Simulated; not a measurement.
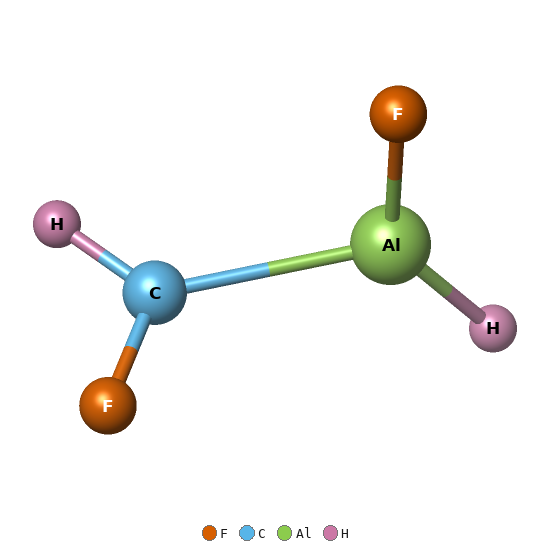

State: charge +1, singlet. Computed geometry: PBE0-D4/def2-TZVP optimisation. No frequency run is at hand to confirm it as a minimum. Method: RKS PBE0-D4/def2-TZVPP.

What does the calculation give?

The species is CH2AlF2(+).
- HOMO energy (Kohn–Sham orbital): −15.22 eV
- LUMO energy (Kohn–Sham orbital): −10.33 eV
- HOMO–LUMO gap: 4.89 eV

The PBE0-D4/def2-TZVPP run behind this (6 atoms in its input) took 2.2 s of wall time on 2 threads of Intel Xeon Platinum 8488C. The host was shared with other jobs. The program was a development build.
